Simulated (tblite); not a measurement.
# Saddle-point search, with input and output: C₄H₉NOSi

- system: C₄H₉NOSi, SMILES C=CN(C)C(=O)[SiH3]
- method: GFN2-xTB saddle search (eigenvector following) and harmonic vibrations, gas phase (tblite 0.8.0)

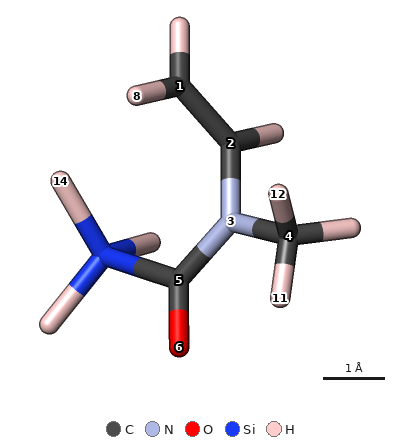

*The input geometry (stick view, seen at a tilt; atoms are numbered from 1 in the order of the input).*

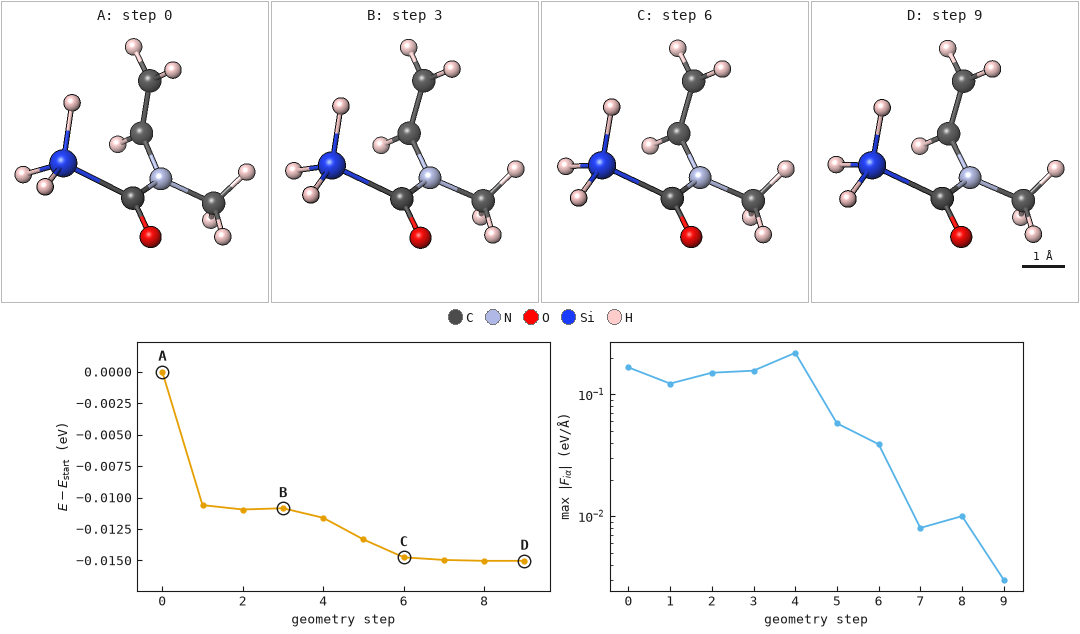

*Frames of the saddle-point search (ball-and-stick view, seen at a tilt) above the curves, on which the letters mark them (steps are counted from 0).*

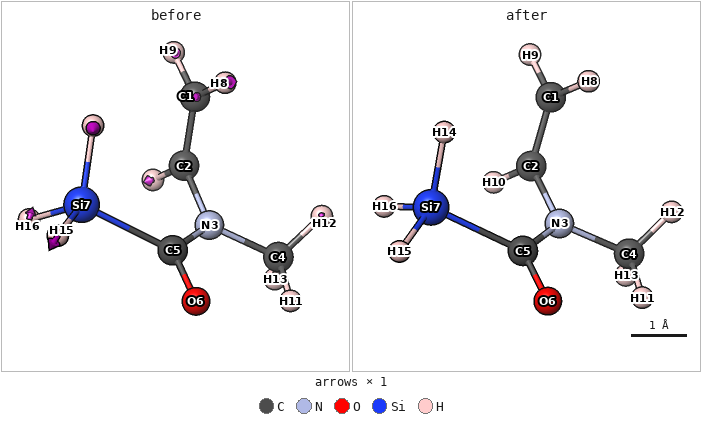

*Before (left) and after (right) the saddle-point search, at one scale (ball-and-stick view, seen at a tilt). The pink arrows give the displacements, at true length.*

The largest move after the best rigid fit is that of H14, 0.40 Å. By element the largest moves are H 0.40 Å, C 0.18 Å, Si 0.07 Å, N 0.06 Å, O 0.03 Å. After 9 geometry steps the energy has fallen by 0.015 eV. The largest force component goes from 0.17 to 0.003 eV/Å. (Atoms are counted from 1 in the order of the input.)

The input and output of the run follow.

The input
```
{"job": {"xc": "GFN2-xTB", "basis": "xTB", "kind": "saddle"}, "charge": 0, "multiplicity": 1}
C      1.442784     1.376682    -0.555813
C      0.778748     0.768316     0.409705
N      0.263846    -0.541635     0.276931
C     -1.128689    -0.654298    -0.106050
C      1.027601    -1.645398     0.460936
O      0.566712    -2.769292     0.325600
Si     2.859160    -1.397345     0.971095
H      1.602298     0.905544    -1.511303
H      1.851903     2.362240    -0.423549
H      0.626425     1.237059     1.377465
H     -1.357943    -1.716292    -0.184722
H     -1.300398    -0.169210    -1.069839
H     -1.772447    -0.193138     0.645539
H      3.493725    -0.479833     0.019916
H      3.492138    -2.708973     0.951178
H      2.893969    -0.798746     2.306981
```

The first line tells a small driver script what to run in tblite; the rest is the geometry in Å.

Command:
```bash
OMP_NUM_THREADS=1 python <driver script> task.json out
```

The program's output
```
step      E/eV     max force
  0    -594.19569   0.2213
  1    -594.20629   0.1328
  2    -594.20664   0.2169
  3    -594.20654   0.2439
  4    -594.20730   0.2355
  5    -594.20902   0.0624
  6    -594.21044   0.0417
  7    -594.21065   0.0100
  8    -594.21072   0.0114
  9    -594.21072   0.0032
lowest wavenumbers (cm-1): -125.9 85.7 104.2 137.5 147.2 171.9
```

Trajectory as extended XYZ (Å, eV, eV/Å), 10 frames, from step=0 to step=9
```
16
Properties=species:S:1:pos:R:3:forces:R:3 step=0 energy=-594.19569
C     1.4428    1.3767   -0.5558   -0.0190   0.0260  -0.0070
C     0.7787    0.7683    0.4097    0.1670  -0.1080   0.0970
N     0.2638   -0.5416    0.2769   -0.0650   0.0690  -0.0790
C    -1.1287   -0.6543   -0.1061   -0.0040  -0.0040   0.0230
C     1.0276   -1.6454    0.4609    0.0240  -0.0070  -0.0220
O     0.5667   -2.7693    0.3256   -0.0040   0.0220   0.0020
Si    2.8592   -1.3973    0.9711    0.0510  -0.0070  -0.0570
H     1.6023    0.9055   -1.5113   -0.0080   0.0010   0.0000
H     1.8519    2.3622   -0.4235   -0.0440   0.0280  -0.0160
H     0.6264    1.2371    1.3775   -0.1240   0.0330  -0.0390
H    -1.3579   -1.7163   -0.1847   -0.0080   0.0010   0.0120
H    -1.3004   -0.1692   -1.0698    0.0080  -0.0030   0.0140
H    -1.7724   -0.1931    0.6455   -0.0100   0.0080   0.0170
H     3.4937   -0.4798    0.0199    0.0660  -0.0760   0.0410
H     3.4921   -2.7090    0.9512   -0.0100  -0.0020   0.0130
H     2.8940   -0.7987    2.3070   -0.0220   0.0170   0.0020
16
Properties=species:S:1:pos:R:3:forces:R:3 step=1 energy=-594.20629
C     1.4009    1.4114   -0.5623   -0.0580  -0.0460   0.0720
C     0.7996    0.7593    0.4185    0.1230   0.0100  -0.0490
N     0.2844   -0.5482    0.2638   -0.0260   0.0430  -0.0360
C    -1.1108   -0.6479   -0.1122   -0.0050  -0.0040   0.0130
C     1.0383   -1.6580    0.4515    0.0120  -0.0070  -0.0130
O     0.5703   -2.7779    0.3079    0.0000   0.0140  -0.0030
Si    2.8664   -1.4227    0.9800    0.0530  -0.0100  -0.0220
H     1.5289    0.9684   -1.5370   -0.0050   0.0050   0.0410
H     1.7840    2.4071   -0.4256   -0.0220  -0.0010   0.0000
H     0.6628    1.2043    1.4004   -0.0570   0.0150  -0.0430
H    -1.3537   -1.7077   -0.1796   -0.0040   0.0040   0.0080
H    -1.2804   -0.1696   -1.0796    0.0000  -0.0030   0.0100
H    -1.7452   -0.1710    0.6382   -0.0020   0.0000   0.0070
H     3.5406   -0.5619    0.0023    0.0230  -0.0620   0.0400
H     3.4726   -2.7483    1.0383   -0.0240   0.0420   0.0070
H     2.8811   -0.7615    2.2894   -0.0080  -0.0010  -0.0320
16
Properties=species:S:1:pos:R:3:forces:R:3 step=2 energy=-594.20664
C     1.3616    1.4381   -0.5638   -0.1040  -0.1320   0.1300
C     0.8178    0.7516    0.4301    0.1210   0.0980  -0.1510
N     0.2982   -0.5529    0.2592   -0.0010   0.0430  -0.0070
C    -1.0949   -0.6430   -0.1267   -0.0020  -0.0020   0.0030
C     1.0424   -1.6674    0.4570    0.0030  -0.0040  -0.0080
O     0.5687   -2.7844    0.3093    0.0030   0.0100  -0.0030
Si    2.8704   -1.4407    0.9891    0.0710  -0.0050   0.0020
H     1.4476    1.0229   -1.5575   -0.0140   0.0210   0.1170
H     1.7341    2.4368   -0.4207   -0.0070  -0.0060   0.0060
H     0.7184    1.1698    1.4303   -0.0130  -0.0090  -0.0990
H    -1.3441   -1.7011   -0.1966   -0.0030  -0.0010   0.0040
H    -1.2552   -0.1622   -1.0943   -0.0030  -0.0030   0.0060
H    -1.7312   -0.1632    0.6202   -0.0020   0.0000   0.0070
H     3.5658   -0.6359   -0.0236   -0.0110  -0.0650   0.0600
H     3.4532   -2.7745    1.1134   -0.0370   0.0820   0.0000
H     2.8871   -0.7182    2.2687    0.0000  -0.0280  -0.0660
16
Properties=species:S:1:pos:R:3:forces:R:3 step=3 energy=-594.20654
C     1.3193    1.4638   -0.5688   -0.1190  -0.1530   0.1480
C     0.8321    0.7495    0.4357    0.1230   0.1270  -0.1570
N     0.3105   -0.5536    0.2594    0.0060   0.0350   0.0040
C    -1.0778   -0.6384   -0.1457   -0.0010  -0.0010  -0.0030
C     1.0438   -1.6721    0.4767   -0.0070   0.0040  -0.0080
O     0.5626   -2.7867    0.3340    0.0020   0.0100  -0.0020
Si    2.8753   -1.4602    1.0027    0.0180   0.0130  -0.0150
H     1.3619    1.0712   -1.5752   -0.0160   0.0260   0.1380
H     1.6826    2.4655   -0.4230    0.0040  -0.0130   0.0090
H     0.7788    1.1444    1.4502    0.0090  -0.0260  -0.1410
H    -1.3311   -1.6955   -0.2156   -0.0030   0.0000   0.0000
H    -1.2231   -0.1591   -1.1163   -0.0030  -0.0070   0.0110
H    -1.7218   -0.1539    0.5920    0.0000  -0.0030   0.0000
H     3.5777   -0.6898   -0.0278   -0.0010  -0.0240   0.0200
H     3.4372   -2.7960    1.1519   -0.0060   0.0090   0.0070
H     2.9119   -0.7136    2.2638   -0.0050   0.0030  -0.0090
16
Properties=species:S:1:pos:R:3:forces:R:3 step=4 energy=-594.20730
C     1.3483    1.4587   -0.5425    0.0740   0.1800  -0.0980
C     0.8114    0.7555    0.4319   -0.0660  -0.1220   0.1260
N     0.3062   -0.5515    0.2499   -0.0040  -0.0240  -0.0180
C    -1.0886   -0.6452   -0.1285   -0.0070   0.0010   0.0060
C     1.0506   -1.6663    0.4441    0.0160   0.0030  -0.0060
O     0.5765   -2.7823    0.2890    0.0020  -0.0020  -0.0060
Si    2.8793   -1.4553    0.9809    0.1560  -0.0150   0.0210
H     1.4458    1.0519   -1.5305    0.0480  -0.0410  -0.1500
H     1.6949    2.4664   -0.3904    0.0050  -0.0420   0.0040
H     0.6899    1.1701    1.4240   -0.0390   0.0350   0.1450
H    -1.3360   -1.7035   -0.1983   -0.0040  -0.0060   0.0050
H    -1.2549   -0.1641   -1.0945   -0.0080   0.0030  -0.0040
H    -1.7211   -0.1670    0.6227   -0.0080   0.0000   0.0060
H     3.6134   -0.7427   -0.0820   -0.0880  -0.1040   0.1480
H     3.4175   -2.8034    1.2040   -0.0780   0.2200  -0.0310
H     2.9065   -0.6457    2.2141    0.0040  -0.0860  -0.1490
16
Properties=species:S:1:pos:R:3:forces:R:3 step=5 energy=-594.20902
C     1.3137    1.4710   -0.5578   -0.0070   0.0310  -0.0220
C     0.8311    0.7499    0.4364    0.0100  -0.0310   0.0180
N     0.3126   -0.5528    0.2552   -0.0010  -0.0040  -0.0030
C    -1.0761   -0.6397   -0.1475   -0.0050   0.0000   0.0020
C     1.0462   -1.6711    0.4711    0.0050   0.0030  -0.0030
O     0.5651   -2.7854    0.3264    0.0000  -0.0020  -0.0050
Si    2.8782   -1.4639    0.9982    0.0400   0.0040   0.0070
H     1.3562    1.0836   -1.5615    0.0090  -0.0030  -0.0190
H     1.6727    2.4731   -0.4054    0.0100  -0.0030   0.0020
H     0.7744    1.1417    1.4469   -0.0050   0.0040   0.0270
H    -1.3287   -1.6971   -0.2147   -0.0020  -0.0010   0.0020
H    -1.2234   -0.1633   -1.1188   -0.0050   0.0000  -0.0010
H    -1.7189   -0.1538    0.5900   -0.0030  -0.0020   0.0020
H     3.5949   -0.7322   -0.0524   -0.0210  -0.0320   0.0390
H     3.4237   -2.8040    1.1890   -0.0230   0.0580  -0.0010
H     2.9184   -0.6802    2.2393   -0.0020  -0.0200  -0.0440
16
Properties=species:S:1:pos:R:3:forces:R:3 step=6 energy=-594.21044
C     1.3064    1.4780   -0.5476   -0.0020  -0.0030   0.0030
C     0.8377    0.7422    0.4437    0.0010   0.0050  -0.0020
N     0.3134   -0.5566    0.2506    0.0010   0.0010   0.0010
C    -1.0760   -0.6406   -0.1503   -0.0020   0.0000   0.0000
C     1.0481   -1.6757    0.4590   -0.0010  -0.0030   0.0000
O     0.5714   -2.7899    0.3004    0.0030   0.0060   0.0000
Si    2.8765   -1.4619    0.9957    0.0270  -0.0030   0.0100
H     1.3342    1.1065   -1.5586    0.0000   0.0030   0.0090
H     1.6742    2.4751   -0.3839   -0.0010  -0.0030  -0.0010
H     0.7980    1.1186    1.4619   -0.0010  -0.0020  -0.0090
H    -1.3268   -1.6977   -0.2294    0.0000   0.0020   0.0000
H    -1.2279   -0.1528   -1.1153    0.0000  -0.0010   0.0030
H    -1.7181   -0.1655    0.5952    0.0010  -0.0020  -0.0020
H     3.6090   -0.7948   -0.0848   -0.0140  -0.0180   0.0250
H     3.4049   -2.7946    1.2637   -0.0140   0.0390  -0.0050
H     2.9151   -0.6146    2.1938    0.0020  -0.0210  -0.0310
16
Properties=species:S:1:pos:R:3:forces:R:3 step=7 energy=-594.21065
C     1.3027    1.4810   -0.5452   -0.0010  -0.0020   0.0020
C     0.8377    0.7423    0.4455    0.0010   0.0020  -0.0020
N     0.3140   -0.5565    0.2511    0.0000   0.0010   0.0000
C    -1.0747   -0.6407   -0.1525   -0.0010   0.0000   0.0000
C     1.0483   -1.6756    0.4605    0.0000   0.0010   0.0000
O     0.5716   -2.7897    0.3013    0.0000  -0.0010   0.0000
Si    2.8773   -1.4636    0.9954    0.0070   0.0010   0.0000
H     1.3280    1.1121   -1.5570    0.0000   0.0010   0.0020
H     1.6696    2.4781   -0.3801    0.0000   0.0000   0.0000
H     0.8007    1.1161    1.4646    0.0000   0.0000  -0.0010
H    -1.3244   -1.6978   -0.2351    0.0000   0.0010   0.0000
H    -1.2252   -0.1503   -1.1163    0.0000   0.0000   0.0010
H    -1.7186   -0.1685    0.5931    0.0000   0.0000  -0.0010
H     3.6115   -0.8117   -0.0916   -0.0040  -0.0060   0.0070
H     3.3996   -2.7941    1.2768   -0.0030   0.0080   0.0000
H     2.9217   -0.6054    2.1836    0.0000  -0.0040  -0.0070
16
Properties=species:S:1:pos:R:3:forces:R:3 step=8 energy=-594.21072
C     1.2984    1.4848   -0.5397    0.0000   0.0000   0.0000
C     0.8377    0.7414    0.4494    0.0000   0.0000   0.0000
N     0.3144   -0.5570    0.2516    0.0000   0.0000   0.0000
C    -1.0733   -0.6411   -0.1556    0.0010   0.0000   0.0000
C     1.0486   -1.6763    0.4604    0.0000   0.0000   0.0000
O     0.5725   -2.7904    0.2987    0.0010   0.0020   0.0010
Si    2.8782   -1.4651    0.9938    0.0070   0.0010   0.0040
H     1.3206    1.1206   -1.5532    0.0000   0.0000   0.0000
H     1.6649    2.4817   -0.3715    0.0000  -0.0010   0.0000
H     0.8044    1.1108    1.4701    0.0000   0.0000   0.0000
H    -1.3223   -1.6980   -0.2405    0.0000  -0.0010   0.0000
H    -1.2217   -0.1491   -1.1188    0.0000   0.0010  -0.0010
H    -1.7192   -0.1704    0.5893   -0.0010   0.0000   0.0010
H     3.6150   -0.8385   -0.1062   -0.0040  -0.0050   0.0070
H     3.3926   -2.7932    1.3009   -0.0030   0.0100  -0.0020
H     2.9290   -0.5846    2.1655    0.0000  -0.0070  -0.0090
16
Properties=species:S:1:pos:R:3:forces:R:3 step=9 energy=-594.21072
C     1.2997    1.4844   -0.5394    0.0010   0.0020  -0.0010
C     0.8366    0.7420    0.4493   -0.0010  -0.0020   0.0010
N     0.3141   -0.5567    0.2516    0.0000  -0.0010   0.0000
C    -1.0737   -0.6413   -0.1552   -0.0010   0.0000   0.0000
C     1.0486   -1.6758    0.4605    0.0000   0.0010   0.0000
O     0.5726   -2.7899    0.2993    0.0000   0.0000   0.0000
Si    2.8784   -1.4649    0.9933    0.0010   0.0010  -0.0010
H     1.3246    1.1189   -1.5523    0.0000  -0.0010  -0.0030
H     1.6654    2.4815   -0.3715    0.0000   0.0000   0.0000
H     0.8002    1.1127    1.4693    0.0000   0.0010   0.0030
H    -1.3218   -1.6984   -0.2420    0.0000   0.0010   0.0000
H    -1.2227   -0.1477   -1.1175    0.0000  -0.0010   0.0010
H    -1.7198   -0.1725    0.5908    0.0010   0.0000  -0.0010
H     3.6151   -0.8393   -0.1068   -0.0010  -0.0010   0.0010
H     3.3922   -2.7927    1.3001    0.0000   0.0000   0.0000
H     2.9303   -0.5846    2.1644    0.0000   0.0000  -0.0010
```

Summary

| quantity | value |
| --- | --- |
| outcome | converged |
| total energy | −594.2107 eV |
| point group | C1 |
| hardware | 1 CPU thread, shared host |
| wall time | 3 s |
| peak memory | 0.2 GiB |

Hardware used: one thread of AMD EPYC 7R13. The machine was shared with other jobs.
